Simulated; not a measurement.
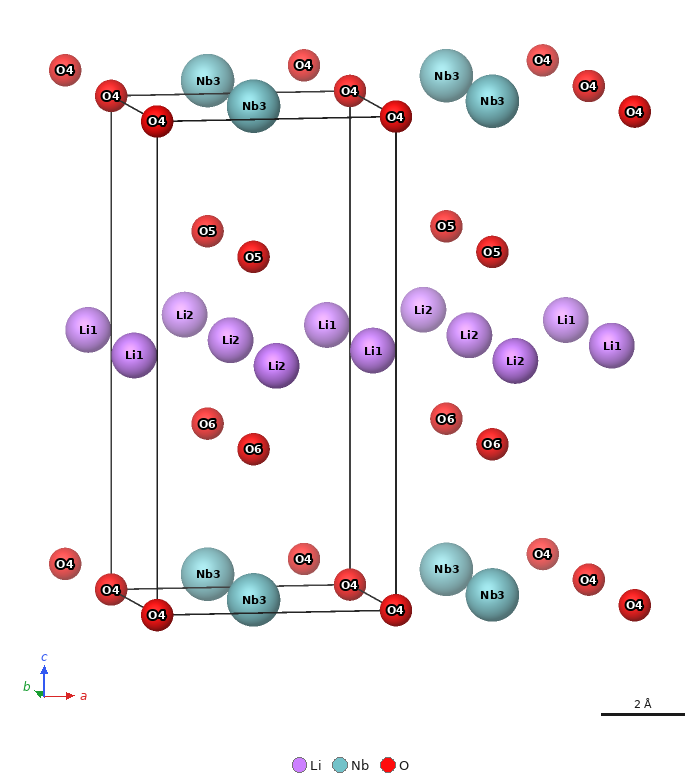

Figure 1. The structure (ball-and-stick view of the cell of the calculation, repeated 2 × 2 × 1, seen slightly off an axis; atoms are numbered from 1 in the order of the input).

Single-point calculation of Li$_{2}$NbO$_{3}$

Li$_{2}$NbO$_{3}$ (P4/mmm, 6 atoms in the cell), computed with DFT, PBE, plane waves, PAW, no spin polarisation.

The structure was made by a generator, so it may or may not be a known phase. Some settings of this run were made unusual or wrong on purpose. Figures and captions count atoms from 1; the log counts them from 0 in places.

### Input
```yaml
crystal:
  lattice:
    - [5.87658908, 0.0, 0.0]
    - [0.0, 5.87658908, 0.0]
    - [0.0, 0.0, 11.99770117]
  atoms:
    - { symbol: Li, position: [0.0, 0.5, 0.5] }
    - { symbol: Li, position: [0.5, 0.0, 0.5] }
    - { symbol: Nb, position: [0.5, 0.5, 0.0] }
    - { symbol: O, position: [0.0, 0.0, 0.0] }
    - { symbol: O, position: [0.5, 0.5, 0.6948651078] }
    - { symbol: O, position: [0.5, 0.5, 0.3051348922] }
basis:
  ecutwfc: 420
kpoints:
  mp_grid: { grid: [12, 12, 6] }
hamiltonian:
  xc: pbe
scf:
  occupations: { method: gaussian, width: 0.1 }
  max_iter: 100
output:
  forces: true
  eigenvalues: true
  stress: true
```

Launch command:
```bash
dft run input.yaml --threads 1 --pin off --max-ram 2560MiB --backend cpu --events-out ev --progress --plain --runs-dir out
```

### Log
```
Engine: dft, x86_64-unknown-linux-gnu
Pseudopotentials: kind: paw
Pseudopotential: Li, paw, valence charge 3, recommended cutoff 420 eV (normal), Li.paw
Pseudopotential: Nb, paw, valence charge 13, recommended cutoff 420 eV (normal), Nb.paw
Pseudopotential: O, paw, valence charge 6, recommended cutoff 420 eV (normal), O.paw
Functional definition: PBE
  parameter kappa = 0.804
  parameter beta = 0.06672455060314922
  exchange = pbe_x(kappa = kappa, mu = beta*pi^2/3)
  correlation = pbe_c(beta = beta)
Crystal: 6 atoms, lattice volume = 414.332 Å³
Basis set: ecut = 420 eV, 8053 PW (Γ), exchange–correlation on 80×80×162 points (8 copies of the dense FFT grid, shifted against one another)
Bands: 25, of which v1, the nominal top of the filled ones, is band 19 counted from 1 (18 counted from 0)
Symmetry: 16 space group operations
Space group: P4/mmm (ITA 123), of the structure as read, at distance tolerance 7.5e-5 Å
k-points: 112 of 864
Non-local potential: Li, projectors of the file, l = 0: 3, l = 1: 2, l = 2: 1
Non-local potential: Nb, projectors of the file, l = 0: 3, l = 1: 2, l = 2: 2, l = 3: 1
Non-local potential: O, projectors of the file, l = 0: 2, l = 1: 2, l = 2: 1
PAW form: soft (Blöchl's): semilocal exchange-correlation on the pseudo side does not see the compensation charge
PAW one-centre angular grid: Li, 110 points (default); XC on 64 Gauss nodes
PAW one-centre angular grid: Nb, 590 points (default); XC on 64 Gauss nodes
PAW one-centre angular grid: O, 110 points (default); XC on 64 Gauss nodes
Initial density: superposition of atomic densities (neutral atoms: chi_scale 0, normalization atom), corrected by the library's trained network
Initial wavefunctions: pseudopotential atomic-orbital guess
Functional: x = pbe(κ = 0.804, μ = 0.2195149727645171), c = pbe(β = 0.06672455060314922)
SCF iter   1: F=—  HF=-6640.913357 eV  |F-HF|=—  |Δ(HF+E_count)|=         —  Δρ=3.54e-2  dr2=1.28e1  ethr=1.77e-3  ⟨swp⟩=5.9  Hψ=11814  notcnv=0
preconditioner: auto → LDOS  [metal: Δε(μ)=0.013 eV  Ē_g=0.811 eV  σ=0.100 eV  W_gap=0.07  n_scr=38 (ndim 8)  ℏωp=8.0 eV  f_vac=0.354  D(μ)=17.88/eV (n_scr^D=150)  β→1.0]
SCF iter   2: F=—  HF=-6647.140870 eV  |F-HF|=—  |Δ(HF+E_count)|=    6.23e0  Δρ=1.68e-1  dr2=3.02e2  ethr=1.77e-3  ⟨swp⟩=2.9  Hψ=6690  notcnv=0  recentre
SCF iter   3: F=—  HF=-6640.893175 eV  |F-HF|=—  |Δ(HF+E_count)|=    6.25e0  Δρ=2.77e-2  dr2=7.16e0  ethr=1.77e-3  ⟨swp⟩=2.8  Hψ=6448  notcnv=0
SCF iter   4: F=—  HF=-6640.708029 eV  |F-HF|=—  |Δ(HF+E_count)|=   1.85e-1  Δρ=7.43e-3  dr2=2.46e-1  ethr=1.77e-3  ⟨swp⟩=1.2  Hψ=3466  notcnv=0
SCF iter   5: F=—  HF=-6640.728309 eV  |F-HF|=—  |Δ(HF+E_count)|=   2.03e-2  Δρ=2.06e-2  dr2=3.34e0  ethr=6.65e-4  ⟨swp⟩=1.1  Hψ=2944  notcnv=0  recentre
SCF iter   6: F=—  HF=-6640.754450 eV  |F-HF|=—  |Δ(HF+E_count)|=   2.61e-2  Δρ=1.82e-2  dr2=2.86e0  ethr=6.65e-4  ⟨swp⟩=1.2  Hψ=2933  notcnv=0
SCF iter   7: F=—  HF=-6640.728580 eV  |F-HF|=—  |Δ(HF+E_count)|=   2.59e-2  Δρ=1.43e-2  dr2=1.52e0  ethr=6.65e-4  ⟨swp⟩=2.0  Hψ=3563  notcnv=0
SCF iter   8: F=—  HF=-6640.736644 eV  |F-HF|=—  |Δ(HF+E_count)|=   8.06e-3  Δρ=1.54e-2  dr2=1.99e0  ethr=6.65e-4  ⟨swp⟩=1.0  Hψ=2976  notcnv=0
SCF iter   9: F=—  HF=-6640.716121 eV  |F-HF|=—  |Δ(HF+E_count)|=   2.05e-2  Δρ=8.09e-3  dr2=5.81e-1  ethr=6.65e-4  ⟨swp⟩=1.0  Hψ=2824  notcnv=0
SCF iter  10: F=—  HF=-6640.715004 eV  |F-HF|=—  |Δ(HF+E_count)|=   1.12e-3  Δρ=1.05e-2  dr2=7.80e-1  ethr=6.65e-4  ⟨swp⟩=1.0  Hψ=2800  notcnv=0
SCF iter  11: F=—  HF=-6640.709646 eV  |F-HF|=—  |Δ(HF+E_count)|=   5.36e-3  Δρ=2.66e-3  dr2=4.81e-2  ethr=6.65e-4  ⟨swp⟩=1.0  Hψ=2888  notcnv=0
SCF iter  12: F=—  HF=-6640.709275 eV  |F-HF|=—  |Δ(HF+E_count)|=   3.70e-4  Δρ=3.21e-4  dr2=8.15e-4  ethr=1.30e-4  ⟨swp⟩=1.0  Hψ=2864  notcnv=0
SCF iter  13: F=—  HF=-6640.709296 eV  |F-HF|=—  |Δ(HF+E_count)|=   2.10e-5  Δρ=2.38e-4  dr2=2.20e-4  ethr=2.20e-6  ⟨swp⟩=1.0  Hψ=2840  notcnv=0
SCF iter  14: F=—  HF=-6640.709299 eV  |F-HF|=—  |Δ(HF+E_count)|=   2.10e-6  Δρ=1.31e-4  dr2=1.23e-4  ethr=5.94e-7  ⟨swp⟩=1.0  Hψ=2800  notcnv=0
SCF iter  15: F=—  HF=-6640.709300 eV  |F-HF|=—  |Δ(HF+E_count)|=   1.24e-6  Δρ=1.17e-4  dr2=1.17e-4  ethr=3.33e-7  ⟨swp⟩=1.0  Hψ=2800  notcnv=0
SCF iter  16: F=—  HF=-6640.709299 eV  |F-HF|=—  |Δ(HF+E_count)|=   1.18e-6  Δρ=5.01e-5  dr2=2.15e-5  ethr=3.17e-7  ⟨swp⟩=1.0  Hψ=2800  notcnv=0
SCF iter  17: F=—  HF=-6640.709233 eV  |F-HF|=—  |Δ(HF+E_count)|=   6.57e-5  Δρ=1.70e-5  dr2=2.25e-6  ethr=5.82e-8  ⟨swp⟩=1.0  Hψ=2800  notcnv=0
SCF iter  18: F=-6640.709233 eV  HF=-6640.709233 eV  |F-HF|=2.21e-8  |Δ(HF+E_count)|=   3.28e-9  Δρ=2.24e-6  dr2=2.93e-8  ethr=2.70e-10  ⟨swp⟩=3.0  Hψ=8898  notcnv=0
SCF 1 converged in 18 iterations: F = -6640.709233 eV  dr2 = 2.93e-8
  greatest PAW one-centre occupation: 1.000 electrons in one spin orbital (limit 2), on the Li atom at site 1 (counted from 0), in its partial waves of l = 0
```

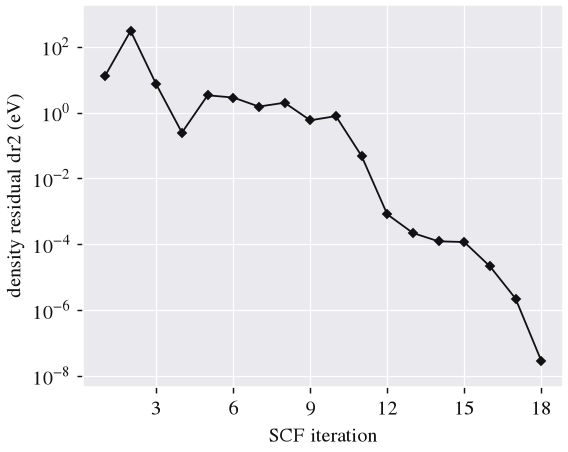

Figure 2. Convergence of the self-consistent field: density residual dr2 against the SCF iteration. The residual falls unevenly and jumps up by a factor of two or more 2 times on the way down.

```
SCF converged after 18 iterations
Free energy (F): -6640.709233 eV
Harris-Foulkes:  -6640.709233 eV  (|F-HF|=2.21e-8)
Internal energy: -6640.545178 eV  (E = F + TS)
E sigma→0 (E₀):  -6640.627205 eV
Entropy (-TS):   -0.164055 eV (-27.342 meV/atom)
Fermi energy:    -2.581281 eV
--- Per-component energies (eV) ---
  E_band       = -692.055633
  E_kinetic    = 919.734477
  E_local      = -4090.618930  (includes V_loc(G=0)·N_el)
  E_nonlocal   = 205.557711
  E_hartree    = 1499.831656
  E_xc         = -395.511114
  E_vxc        = -491.709961  (∫ρ·V_xc dr)
  E_paw        = -3585.685063  (= ΣΔE_a)
  E_vpaw       = -234.690279  (= ΣTr[D̂ρ^β])
  E_aug_tail   = 0.006774  (compensation charges beyond the density's cutoff)
  E_ewald      = -1193.860689
  E_smearing   = -0.164055  (= −TS)
  E_closure    = 0.000000  (closes the sum)
  Σ components = -6640.709233   (vs F -6640.709233, Δ=0.00e0)
--- Forces (eV/Å), atoms counted from 1 ---
  atom   1  Li     0.00000000     0.00000000     0.00000000
  atom   2  Li     0.00000000     0.00000000     0.00000000
  atom   3  Nb     0.00000000     0.00000000     0.00000000
  atom   4  O     -0.00000000    -0.00000000     0.00000000
  atom   5  O      0.00000000     0.00000000     0.03198694
  atom   6  O      0.00000000     0.00000000    -0.03198694
  max |Σ_I F_I| component: 7.56e-29 eV/Å
--- Stress (GPa, compression-positive) ---
       -2.831060       0.000000       0.000000
        0.000000      -2.831060       0.000000
        0.000000       0.000000      -5.896484
  P = ⅓ Tr σ = -3.8529 GPa (-38.529 kbar)
--- Band table (eV; the first three rows and the last of 112) ---
  k-point 0: bands = ["-58.7559", "-51.9470", "-51.9469", "-34.8657", "-34.7567", "-34.7567", "-17.3689", "-17.2487", "-17.2448", "-3.3938", "-2.8370", "-2.7956", "-2.7956", "-2.7290", "-2.7290", "-2.7078", "-2.7078", "-2.6879", "-2.6552", "-2.5890", "-2.4667", "-2.4667", "-2.4491", "-2.4234", "-1.5285"]
  k-point 1: bands = ["-58.7559", "-51.9470", "-51.9469", "-34.8657", "-34.7567", "-34.7567", "-17.3689", "-17.2486", "-17.2449", "-3.3734", "-2.9115", "-2.7953", "-2.7953", "-2.7491", "-2.7491", "-2.6879", "-2.6836", "-2.6836", "-2.6663", "-2.5781", "-2.4714", "-2.4714", "-2.4491", "-2.3368", "-1.5737"]
  k-point 2: bands = ["-58.7559", "-51.9470", "-51.9469", "-34.8657", "-34.7567", "-34.7567", "-17.3689", "-17.2485", "-17.2450", "-3.3164", "-3.0439", "-2.7940", "-2.7940", "-2.7684", "-2.7684", "-2.6879", "-2.6716", "-2.6553", "-2.6553", "-2.5731", "-2.4819", "-2.4819", "-2.4491", "-2.1737", "-1.6850"]
  k-point 111: bands = ["-58.7558", "-51.9469", "-51.9469", "-34.8657", "-34.7568", "-34.7568", "-17.3682", "-17.2477", "-17.2443", "-3.0949", "-3.0470", "-2.8790", "-2.8790", "-2.8731", "-2.8731", "-2.7090", "-2.7090", "-2.6498", "-2.5496", "-2.5239", "-2.5239", "-2.4966", "-2.3316", "-1.3650", "-1.1623"]
```

### What the run reported

```tsv
quantity	value
outcome	converged
space group (tolerance 0.01 Å)	P4/mmm (123)
electrons treated	37
free energy	−6640.7092 eV
Fermi energy	−2.581 eV
gap on the k-point mesh	none (metallic)
pressure	−3.85 GPa
largest force (length of the vector)	0.032 eV/Å
hardware	1 thread of Intel Xeon (Granite Rapids), 176 GiB of memory available, shared host
wall time	42 s
peak memory	1.1 GiB
```

This input holds a deliberate fault: a lattice typed in bohr (`crystal.lattice`). Numbers in bohr are read as ångström, so the cell is 1.89 times too large and the atoms hardly bond. The run converged all the same; its numbers are those of the faulty input and shouldn't be used.
